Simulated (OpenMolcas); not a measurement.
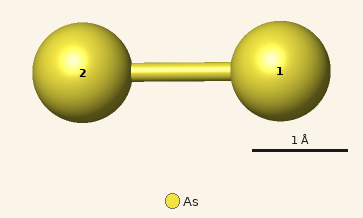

*The input geometry (ball-and-stick view, seen at a tilt; atoms are numbered from 1 in the order of the input).*

## Single-point calculation, with input and output: As2 (part 1 of 2)

As2, SMILES [As]#[As], computed with CCSD(T)/def2-SVPD, RHF (OpenMolcas 26.06).

The geometry comes from this level: PBE0-D4/def2-TZVP.

**Input**
```
* As2 CCSD(T)

&GATEWAY
  BasLib=$CurrDir
  Coord=mol.xyz
  Basis=def2-SVPD
  Group=NoSym

&SEWARD

&SCF
  PrOrbitals=0

&RASSCF
  FileOrb=$Project.ScfOrb
  Spin=1
  Nactel=0 0 0
  Inactive=33
  Ras2=0
  OutOrbitals=Canonical
  OrbListing=Nothing

&MOTRA
  JobIph
  Frozen=9

&CCSDT
  CCT
  Triples=2
  Iterations=50
  Extrapolation=5 4
```

**File mol.xyz**
```
2

As     0.000000     0.000000     0.002480
As     0.000000     0.000000     2.091490
```

Command:
```bash
export MOLCAS_MEM=1860
pymolcas job.inp > job.log
```

**Log**
```
--- Start Module: gateway ---

                                              &GATEWAY

                       available to each process: 1.9 GB of memory, 1 thread

 Basis Set     1 Label: AS.DEF2-SVPD
 Basis set is read from library:.
 basistype.tbl is not found

++    Symmetry information:
      ---------------------

                    Character Table for C1

                             E
                    a        1  x, y, xy, Rz, z, xz, Ry, yz, Rx, I
--

++    Basis set information:
      ----------------------

      Basis set label: AS.DEF2-SVPD.........

      Electronic valence basis set:
      ------------------
      Associated Effective Charge  33.000000 au
      Associated Actual Charge     33.000000 au
      Nuclear Model: Point charge

      Shell  nPrim  nBasis  Cartesian Spherical Contaminant
         s      15       6        X
         p      10       4        X
         d       7       4                 X
--

++    Molecular structure info:
      -------------------------

                    ************************************************
                    **** Cartesian Coordinates / bohr, angstrom ****
                    ************************************************

     Center  Label                x              y              z                     x              y              z
        1      AS1              0.000000       0.000000       0.004687              0.000000       0.000000       0.002480
        2      AS2              0.000000       0.000000       3.952343              0.000000       0.000000       2.091490
--

            Nuclear Potential Energy            275.85984858 au

--- Stop Module: gateway /rc=_RC_ALL_IS_WELL_ ---

--- Start Module: seward ---

                                              &SEWARD

                       available to each process: 1.9 GB of memory, 1 thread

               SEWARD will generate:
                  Multipole Moment integrals up to order  2
                  Kinetic Energy integrals
                  Nuclear Attraction integrals (point charge)
                  One-Electron Hamiltonian integrals
                  Velocity integrals
                  Orbital angular momentum around (  0.0000   0.0000   1.9785 )
                  Velocity quadrupole around (  0.0000   0.0000   1.9785 )
                  Two-Electron Repulsion integrals

                   Integrals are discarded if absolute value <: 1.00E-14
                   Integral cutoff threshold is set to       <: 1.00E-16

            Nuclear Potential Energy            275.85984858 au

      Basis set specifications :
      Symmetry species         a
      Basis functions           76

--- Stop Module: seward /rc=_RC_ALL_IS_WELL_ ---
--- Module seward spent 1 second ---

--- Start Module: scf ---

                                                &SCF

                       available to each process: 1.9 GB of memory, 1 thread

++    Input section:
      --------------

      Header of the integral files:

      Cartesian coordinates in angstrom:
      -----------------------------------------------------
      No.  Label        X            Y            Z
      -----------------------------------------------------
       1   AS1        0.00000000   0.00000000   0.00248000
       2   AS2        0.00000000   0.00000000   2.09149000
      -----------------------------------------------------
      Nuclear repulsion energy =  275.85984858
--

++    Orbital specifications:
      -----------------------

      Symmetry species               1
                                     a
      Frozen orbitals                0
      Occupied orbitals             33
      Secondary orbitals            43
      Deleted orbitals               0
      Total number of orbitals      76
      Number of basis functions     76
--

      Molecular charge                           0.000

++    Optimization specifications:
      ----------------------------

      SCF Algorithm: Conventional
      Minimized density differences are used
      Number of density matrices in core                 5
      Maximum number of NDDO SCF iterations            400
      Maximum number of HF SCF iterations              400
      Threshold for SCF energy change             1.00E-09
      Threshold for density matrix                1.00E-04
      Threshold for Fock matrix                   1.50E-04
      Threshold for linear dependence             1.00E-09
      Threshold at which DIIS is turned on        1.50E-01
      Maximum depth in the DIIS procedure                5
      Maximum depth in the BFGS Hessian update          30
      Threshold at which QNR/C2DIIS is turned on  7.50E-02
      Threshold for Norm(delta) (QNR/C2DIIS)      1.00E-03
      All orbitals punched on: SCFORB
--

      Input vectors read from INPORB
      Orbital file label: *Guess orbitals

++ Convergence information
                                   SCF        iterations: Energy and convergence statistics

Iter     Tot. SCF        One-elec.       Two-elec.     Energy      Max Dij or  Max Fij      DNorm      TNorm      AccCon     Time
         Energy          Energy          Energy        Change      Delta Norm                                                in Sec.

 The total and one-electron energies are shifted by a value of      4000. a.u.

   1  -467.737160940 -2774.724731309  2031.127721789   0.00E+00    1.90E-01*   3.19E-01*    1.42E+01   4.57E+02   None         0.
   2  -467.843809214 -2781.998153408  2038.294495614  -1.07E-01*   5.12E-02*   2.23E-02*    1.30E+00   4.58E+02   EDIIS        0.
   3  -467.850920400 -2778.667091156  2034.956322176  -7.11E-03*   1.76E-02*   5.58E-03*    4.85E-01   4.58E+02   c2DIIS       0.
   4  -467.851647798 -2779.857647680  2036.146151302  -7.27E-04*   5.28E-03*   1.90E-03*    6.54E-02   4.58E+02   QNRc2DIIS    0.
   5  -467.851702487 -2779.534733958  2035.823182891  -5.47E-05*   2.70E-03*   1.01E-03*    1.47E-02   4.58E+02   QNRc2DIIS    0.
   6  -467.851713219 -2779.630066469  2035.918504670  -1.07E-05*   2.97E-04    7.43E-05     3.82E-03   4.58E+02   QNRc2DIIS    0.
   7  -467.851713344 -2779.633895970  2035.922334046  -1.25E-07*   1.30E-04    2.42E-05     3.57E-04   4.58E+02   QNRc2DIIS    0.
   8  -467.851713359 -2779.633566202  2035.922004262  -1.53E-08*   1.01E-05    3.07E-06     1.41E-04   4.58E+02   QNRc2DIIS    0.
   9  -467.851713359 -2779.633576852  2035.922014913  -1.29E-10    9.29E-07    3.80E-07     1.30E-05   4.58E+02   QNRc2DIIS    0.

       Convergence after   9 Iterations
--

 *****************************************************************************************************************************
 *                                             SCF/KS-DFT Program, Final results                                             *
 *                                                       Final Results                                                       *
 *****************************************************************************************************************************

::    Total SCF energy                              -4467.8517133594
      One-electron energy                           -6779.6335768521
      Two-electron energy                            2035.9220149125
      Nuclear repulsion energy                        275.8598485801
      Kinetic energy (interpolated)                  4467.4981550923
      Virial theorem                                    1.0000791401
      Total spin, S(S+1)                                0.0000000000
      Total spin, S                                     0.0000000000
      Max non-diagonal density matrix element           0.0000006130
      Max non-diagonal Fock matrix element              0.0000000573

      No orbitals printed

++    Molecular charges:
      ------------------

      Mulliken charges per centre
      ---------------------------

                AS1     AS2
      Total   33.0000 33.0000

      N-E      0.0000 -0.0000

      Total electronic charge=   66.000000

      Total            charge=   -0.000000
--

++    Molecular properties:
      ---------------------

      Charge (e):
                      =   -0.0000
      Dipole Moment (debye):
      Origin of the operator (angstrom)=    0.0000    0.0000    1.0470
                   X= -1.7363E-15               Y=  8.1764E-15               Z=  6.2176E-13           Total=  6.2181E-13
      Quadrupole Moment (debye*angstrom):
      Origin of the operator (angstrom)=    0.0000    0.0000    1.0470
                  XX= -3.6127E+01              XY=  3.1068E-16              XZ=  4.2711E-14              YY= -3.6127E+01
                  YZ=  6.0393E-17              ZZ= -3.4676E+01
      In traceless form (debye*angstrom)
                  XX= -7.2544E-01              XY=  4.6602E-16              XZ=  6.4066E-14              YY= -7.2544E-01
                  YZ=  9.0589E-17              ZZ=  1.4509E+00
--

--- Stop Module: scf /rc=_RC_ALL_IS_WELL_ ---

--- Start Module: rasscf ---

                                              &RASSCF

                       available to each process: 1.9 GB of memory, 1 thread

      Header of the ONEINT file:
      --------------------------

      OrdInt status: non-squared

      Cartesian coordinates in angstrom:
      -----------------------------------------------------
      No.  Label        X            Y            Z
      -----------------------------------------------------
       1   AS1        0.00000000   0.00000000   0.00248000
       2   AS2        0.00000000   0.00000000   2.09149000
      -----------------------------------------------------
      Nuclear repulsion energy =  275.85984858

++    Wave function specifications:
      -----------------------------

      Number of closed shell electrons          66
      Number of electrons in active shells       0
      Max number of holes in RAS1 space          0
      Max nr of electrons in RAS3 space          0
      Number of inactive orbitals               33
      Number of active orbitals                  0
      Number of secondary orbitals              43
      Spin quantum number                      0.0
      State symmetry                             1
--

++    Orbital specifications:
      -----------------------

      Symmetry species                           1
                                                 a
      Frozen orbitals                            0
      Inactive orbitals                         33
      Active orbitals                            0
      RAS1 orbitals                              0
      RAS2 orbitals                              0
      RAS3 orbitals                              0
      Secondary orbitals                        43
      Deleted orbitals                           0
      Number of basis functions                 76
--

++    CI expansion specifications:
      ----------------------------

      Number of CSFs                             1
      Number of spin combinations                1
      Number of determinants                     1
      Number of root(s) required                 1
      Root chosen for geometry opt.              1
      CI root used                               1

      highest root included in the CI            1
      max. size of the explicit Hamiltonian      1
--

++    Optimization specifications:
      ----------------------------

      RASSCF algorithm: Conventional
      Maximum number of macro iterations       200
      Maximum number of SX iterations          100
      Threshold for RASSCF energy            1.000E-08
      Threshold for max MO rotation          1.000E-01
      Threshold for max BLB element          1.000E-04
      Level shift parameter                  5.000E-01
      Make Quasi-Newton update
--

      The MO-coefficients are taken from the file:
      job.ScfOrb
      Title: SCF orbitals

      Total molecular charge    0.00

      ************************************************************************************************************************
      *                                            Wave function control section                                             *
      ************************************************************************************************************************

                                         RASSCF iterations: Energy and convergence statistics
                                         ----------------------------------------------------
```

The OpenMolcas run behind this (2 atoms in its input) took 81 s of wall time on one thread of Arm Neoverse V2. The host was shared with other jobs.
